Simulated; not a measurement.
# Tc(0001) / 5.0 Å / 2 layers Al(111) / 5.0 Å / Tc(0001): current against voltage, part 2 of 2

Aim: the current through Tc(0001) / 5.0 Å / 2 layers Al(111) / 5.0 Å / Tc(0001) against voltage, with the density solved under bias.

unnamed code; plane-wave DFT, PBE, PAW files; density and current solved under bias between two reservoirs (Landauer), atoms on ideal sites; PAW set dft+soft_1.

So far. Step 2 (With a voltage probe of 50 meV): The biased cycles converged, and the potential of a lead differs from one period to the next by at most 54 meV, more than the few hundredths of an eV wanted.

## 3. Coherent transport alone

The probe is taken away, which leaves coherent transport: elastic scattering and the film's resonances stay, the loss of phase and energy in the film goes, and states bound in the film are filled by rule, by the side they lie on.

input.yaml reads:

```yaml
crystal:
  lattice:
    - [2.74, 0.0, 0.0]
    - [-1.37, 2.3729096064, 0.0]
    - [0.0, 0.0, 74.9284693396]
  atoms:
    - { symbol: Tc, position: [0.3333333333, 0.6666666667, 0.0934224342] }
    - { symbol: Tc, position: [0.6666666667, 0.3333333333, 0.1227704247] }
    - { symbol: Tc, position: [0.3333333333, 0.6666666667, 0.1521184151] }
    - { symbol: Tc, position: [0.6666666667, 0.3333333333, 0.1814664055] }
    - { symbol: Tc, position: [0.3333333333, 0.6666666667, 0.2108143959] }
    - { symbol: Tc, position: [0.6666666667, 0.3333333333, 0.2401623863] }
    - { symbol: Tc, position: [0.3333333333, 0.6666666667, 0.2695103767] }
    - { symbol: Tc, position: [0.6666666667, 0.3333333333, 0.2988583672] }
    - { symbol: Tc, position: [0.3333333333, 0.6666666667, 0.3282063576] }
    - { symbol: Tc, position: [0.6666666667, 0.3333333333, 0.357554348] }
    - { symbol: Tc, position: [0.3333333333, 0.6666666667, 0.3869023384] }
    - { symbol: Tc, position: [0.6666666667, 0.3333333333, 0.4162503288] }
    - { symbol: Al, position: [0.0, 0.0, 0.482980639] }
    - { symbol: Al, position: [0.3333333333, 0.6666666667, 0.517019361] }
    - { symbol: Tc, position: [0.6666666667, 0.3333333333, 0.5837496712] }
    - { symbol: Tc, position: [0.3333333333, 0.6666666667, 0.6130976616] }
    - { symbol: Tc, position: [0.6666666667, 0.3333333333, 0.642445652] }
    - { symbol: Tc, position: [0.3333333333, 0.6666666667, 0.6717936424] }
    - { symbol: Tc, position: [0.6666666667, 0.3333333333, 0.7011416328] }
    - { symbol: Tc, position: [0.3333333333, 0.6666666667, 0.7304896233] }
    - { symbol: Tc, position: [0.6666666667, 0.3333333333, 0.7598376137] }
    - { symbol: Tc, position: [0.3333333333, 0.6666666667, 0.7891856041] }
    - { symbol: Tc, position: [0.6666666667, 0.3333333333, 0.8185335945] }
    - { symbol: Tc, position: [0.3333333333, 0.6666666667, 0.8478815849] }
    - { symbol: Tc, position: [0.6666666667, 0.3333333333, 0.8772295753] }
    - { symbol: Tc, position: [0.3333333333, 0.6666666667, 0.9065775658] }
kpoints:
  mp_grid: { grid: [8, 8, 1] }
hamiltonian:
  xc: pbe
  pseudopotentials: { kind: paw, paw: { Al: "soft_1/Al.paw" } }
scf:
  occupations: { method: fermi_dirac, width: 0.1 }
  max_iter: 80
output:
  current_voltage:
    leads: [[5, 7], [19, 21]]
    bias: [0.5]
    kmesh: [16, 16]
    de: 0.036
    electrode_ends: [11, 14]
  write_potential: true
  write_density: true
  volumetric_format: npy
```

The run is started by

```
$ dft run input.yaml --threads 8 --pin off --max-ram 15360MiB --backend cpu --events-out ev --progress --plain --runs-dir out
```

Numbers of over 12 decimals in the logs are rounded to 6 here.

Output:

```text
[...]
Crystal: 26 atoms, lattice volume = 487.168 Å³
Basis set: ecut = 500 eV, 12033 PW (Γ)
Bands: 220, of which v1, the nominal top of the filled ones, is band 183 counted from 1 (182 counted from 0)
Symmetry: 6 space group operations
[...]
k-points: 10 of 64 (time reversal used)
[...]
SCF iter   1: F=—  HF=-130636.642319 eV  |F-HF|=—  |Δ(HF+E_count)|=         —  Δρ=5.57e-2  dr2=1.16e3  ethr=3.10e-3  ⟨swp⟩=7.3  Hψ=8690  notcnv=0
[...]
SCF iter  13: F=-130623.866268 eV  HF=-130623.866268 eV  |F-HF|=3.36e-8  |Δ(HF+E_count)|=   1.54e-8  Δρ=3.85e-7  dr2=3.40e-8  ethr=2.73e-11  ⟨swp⟩=7.6  Hψ=5908  notcnv=0
SCF 1 converged in 13 iterations: F = -130623.866268 eV  dr2 = 3.40e-8
[...]
bias +0 V, iteration  1: dr2 2.94e-1 eV, mean Fermi level 15.3307 eV
bias +0 V, iteration  2: dr2 2.77e-3 eV, mean Fermi level 15.3322 eV
bias +0 V, iteration  3: dr2 1.06e-4 eV, mean Fermi level 15.3325 eV
bias +0 V, iteration  4: dr2 4.78e-6 eV, mean Fermi level 15.3325 eV
bias +0 V, iteration  5: dr2 1.57e-7 eV, mean Fermi level 15.3325 eV
bias +0 V, iteration  6: dr2 1.44e-8 eV, mean Fermi level 15.3325 eV
bias +0.5 V, iteration  1: dr2 1.18e3 eV, mean Fermi level 15.3439 eV
bias +0.5 V, iteration  2: dr2 2.69e1 eV, mean Fermi level 15.3443 eV
bias +0.5 V, iteration  3: dr2 1.27e0 eV, mean Fermi level 15.3441 eV
bias +0.5 V, iteration  4: dr2 1.73e-2 eV, mean Fermi level 15.3462 eV
bias +0.5 V, iteration  5: dr2 3.36e-3 eV, mean Fermi level 15.3455 eV
bias +0.5 V, iteration  6: dr2 1.11e-4 eV, mean Fermi level 15.3458 eV
bias +0.5 V, iteration  7: dr2 1.12e-5 eV, mean Fermi level 15.3458 eV
bias +0.5 V, iteration  8: dr2 7.32e-7 eV, mean Fermi level 15.3458 eV
bias +0.5 V, iteration  9: dr2 4.10e-8 eV, mean Fermi level 15.3458 eV
transmission: 162 of 1620 steps passed
transmission: 324 of 1620 steps passed
[...]
transmission: 1620 of 1620 steps passed
[...]
SCF converged after 13 iterations
Free energy (F): -130623.866268 eV
[...]
Internal energy: -130623.043195 eV  (E = F + TS)
E sigma→0 (E₀):  -130623.454731 eV
Entropy (-TS):   -0.823073 eV (-31.657 meV/atom)
Fermi energy:    15.325181 eV
[...]
--- Band table (eV; the first three rows and the last of 10) ---
  k-point 0: bands = [... 179 lower, 14.3246, 14.3246, 14.3246, 14.3246, 14.4301, 14.4301, 14.4301, 14.4301, ... 33 higher]
  k-point 1: bands = [... 179 lower, 14.4746, 14.4746, 14.5128, 14.5129, 14.5789, 14.6043, 14.6097, 14.6097, ... 33 higher]
  k-point 2: bands = [... 179 lower, 14.7880, 14.7882, 14.8842, 14.8842, 15.1227, 15.1227, 15.3603, 15.3603, ... 33 higher]
  k-point 9: bands = [... 179 lower, 15.1520, 15.1844, 15.1849, 15.2845, 15.2847, 15.4600, 15.4602, 15.7841, ... 33 higher]
--- Current–voltage curve ---
[...]
electrodes : end at 31.19 and 43.74 Å
  density    : 377 bands, filled at a thermal energy of 1.000e-1 eV; current at 300 K
[...]
At 0 V the conductance is 4.4342e-6 S, 6.8200e13 S/m².
  At 0.5 V, more electrons lie in bound states, which couple to no lead and are filled by their side, than have moved since 0 V: before a thin film that holds them the field can be low. See output.current_voltage.electrode_ends.
```

Wall time 6.3 min (8 threads of Arm Neoverse V1, shared host); peak memory 8.8 GiB; 41 min of CPU time.

This step gave:

```yaml
conductance_at_0_v: 6.82e13 S/m²
conductance_at_0_v_per_cell: 0.05723 G₀
current_at_0p5_v: 6.68e-7 A
voltage_drop_at_0p5_v: 0.4934 V
i_v_at_the_lowest_positive_bias_per_cell: 0.01724 G₀
```

Cell area 6.502 Å². The current through one cell, I by bias:

```tsv
bias (V)	current through one cell, I (μA)
0.000	0
0.500	0.668
```

Curves for up to five of the biases; the window between the two Fermi levels is ±V/2. Transmission per spin, zone mean against energy, zero at the mean Fermi level; read off at these points:

```tsv
energy (eV)	0 V	0.5 V
-0.540	-	0.0182
-0.432	-	0.0218
-0.288	0.0394	0.0459
-0.180	0.0792	0.0276
-0.072	0.0151	0.0110
0.000	0.0726	0.00422
0.036	0.0790	0.0105
0.072	0.0734	0.0244
0.180	0.0116	0.0163
0.288	0.0208	0.0200
0.432	-	0.0289
0.540	-	0.0226
```

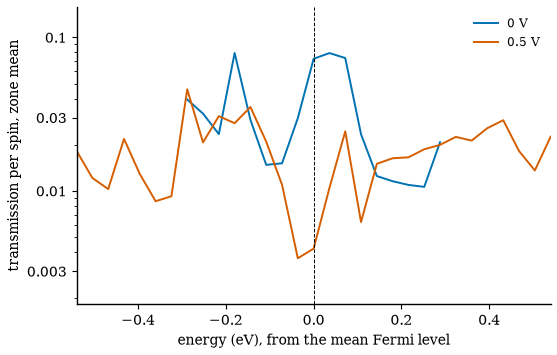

Transmission per spin, zone mean, plotted against energy.

Open channels of the leads at 0 V, zone mean against energy, zero at the Fermi level:

```tsv
energy (eV)	channels left	channels right
-0.288	1.54	1.54
-0.252	1.56	1.56
-0.216	1.61	1.61
-0.180	1.52	1.52
-0.144	1.56	1.56
-0.108	1.52	1.52
-0.072	1.38	1.38
-0.036	1.38	1.38
0.000	1.55	1.55
0.036	1.59	1.59
0.072	1.48	1.48
0.108	1.55	1.55
0.144	1.5	1.5
0.180	1.41	1.41
0.216	1.41	1.41
0.252	1.41	1.41
0.288	1.45	1.45
```

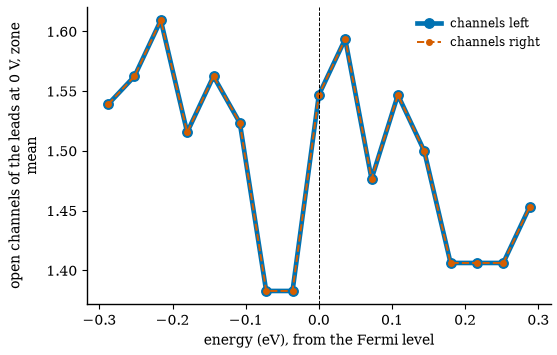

Open channels of the leads at 0 V, zone mean, plotted against energy.

The Hartree potential energy less that at 0 V, planar mean, 0.5 V by z:

```tsv
z (Å)	Hartree potential energy less that at 0 V, planar mean, 0.5 V (eV)
0	0.0129
5	0.248
10	0.263
15	0.263
20	0.261
25	0.259
30	0.257
35	-0.0927
40	-0.101
45	-0.230
50	-0.233
55	-0.234
60	-0.237
65	-0.237
70	-0.218
```

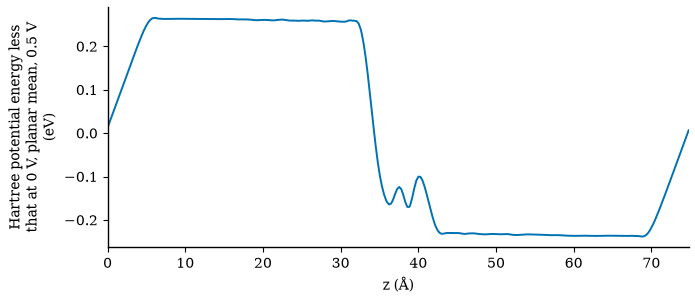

Hartree potential energy less that at 0 V, planar mean, 0.5 V against z.

The conductance at 0 V is 6.8e13 S/m², 21 % over the 5.6e13 S/m² of the last finished run.

## 4. What came out

| Item | Value |
| --- | --- |
| conductance at 0 V, with the probe | 5.6e13 S/m² |
| current density at 0.5 V, with the probe | 1.05e13 A/m² |
| voltage drop at 0.5 V, with the probe | 0.493 V |

In words: With the voltage probe the junction passes 1.0e13 A/m² at 0.5 V and has a conductance of 5.6e13 S/m² at 0 V. With 0.047 G0 per surface cell the junction is in the tunnelling regime. 98.6 % of the bias falls between the cuts in the two leads at 0.5 V, the rest at the reservoirs. The conductance at 0 V is 2.7 times I/V at 0.5 V: with the probe the transmission lists the coherent part alone, so this isn't traced here. The leads' potential fails to repeat by up to 54 meV, more than the few hundredths of an eV wanted. On every other k-point the current with the probe differs by up to 27 % (at 0.5 V), so the mesh isn't converged. On every other k-point the current without the probe differs by up to 31 % (at 0.5 V), so the mesh isn't converged. With the voltage probe the current at 0.5 V is 1.02 times that of coherent transport alone, a difference no larger than the currents' own change on the half mesh. Al(111) is compressed by 4.3 % in plane to fit Tc(0001), at its own atomic volume.

[Logs are printed without paths, hosts, clocks, repeated set-up lines and the standing remarks that a program may print on its own settings, such as how far it seeks lower states.]

[Hosts, paths, dates, database ids (printed as entryN), source tags and the programs' standing remarks are cut or masked in the printed files.]
